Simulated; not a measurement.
# Layer-resolved density of states of Ca/Cr(100)

The density of states of Ca/Cr(100), projected onto the atoms of each layer (LDA, 5 × 5 k-points in the plane). Symbols along the top name the layers, the dashed line is the Fermi level. The brightest or darkest 1 % of values share one colour.

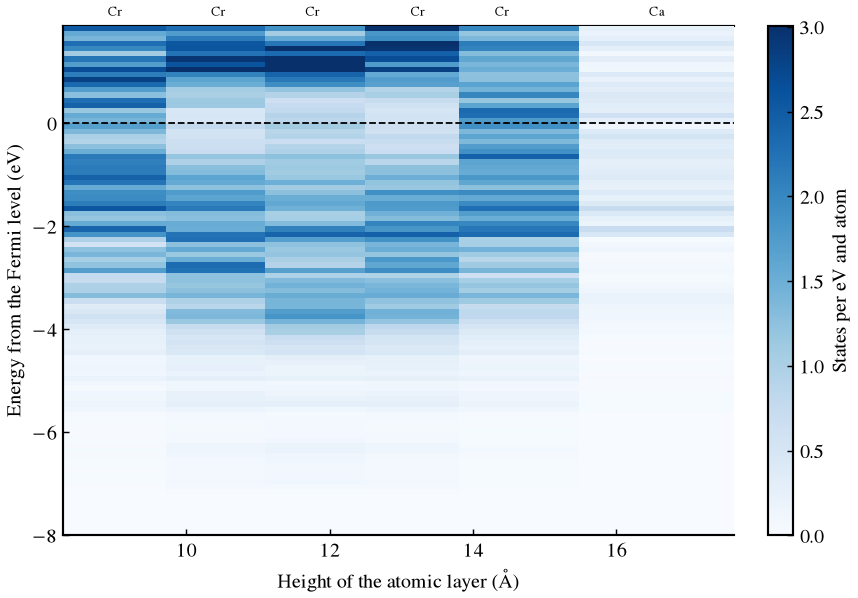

The filled Ca states in this window gather around −1.8 eV: 47 % of them lie within 0.75 eV of it. Within 1 eV of the Fermi level the Cr layers at 9.0 and 14.4 Å have the most states, 1.77 per eV and atom, and the Ca layer at 16.6 Å the fewest, 0.36. There is one Ca atom to 16.6 Å² of surface. Ca sits on the upper face alone, in hollows; whether it would rather sit elsewhere isn't told here. The lower face is bare. Only some of the empty bands were computed, so the map stops below the last of them and may lack states near its top.

Cost of the run (relaxation of atoms and DOS, LDA, spin-polarised, CaCr10, 22 atoms, k-mesh 5×5×1, cutoff 420 eV): 17 min of wall time on 4 threads of Intel Xeon Platinum 8259CL at 2.50GHz (Skylake/Cascade Lake), shared host.
